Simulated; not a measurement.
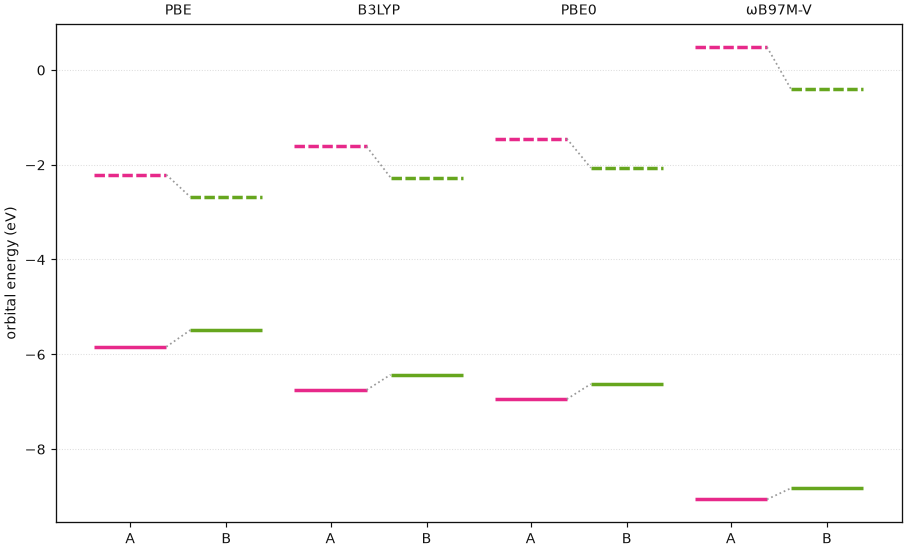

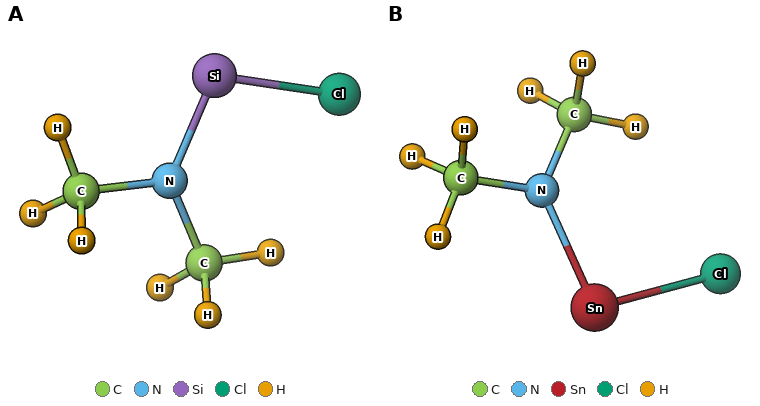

One change: A, C₂H₆ClNSi (SMILES CN(C)[Si]Cl), becomes B, C₂H₆ClNSn (SMILES C[N](C)[Sn][Cl]). SiCl (bound through Si) on N is replaced by SnCl (bound through Sn). HOMO (solid) and LUMO (dashed) computed in def2-TZVPP at PBE0-D4/def2-TZVP geometries, both minima by their frequencies, gas phase. Empty levels above zero depend strongly on the basis.

Question: What does the change do to HOMO and LUMO?

Answer: PBE: the HOMO rises by 0.35 eV, the LUMO falls by 0.47 eV, and the separation goes from 3.63 to 2.81 eV. B3LYP: the HOMO rises by 0.32 eV, the LUMO falls by 0.66 eV, and the separation goes from 5.14 to 4.16 eV. PBE0: the HOMO rises by 0.32 eV, the LUMO falls by 0.62 eV, and the separation goes from 5.50 to 4.56 eV. ωB97M-V: the HOMO rises by 0.24 eV, the LUMO falls by 0.89 eV, and the separation goes from 9.55 to 8.42 eV.

Question: Do the functionals agree on the effect?

Answer: They agree on the direction for both levels; the HOMO shift lies between 0.24 and 0.35 eV and the LUMO shift between −0.89 and −0.47 eV, while the separations themselves differ by up to 5.9 eV between functionals.

Known limits of this run: core potentials past krypton; spin-orbit coupling is left out, and with Sn it can shift these values; one conformer of each flexible molecule.
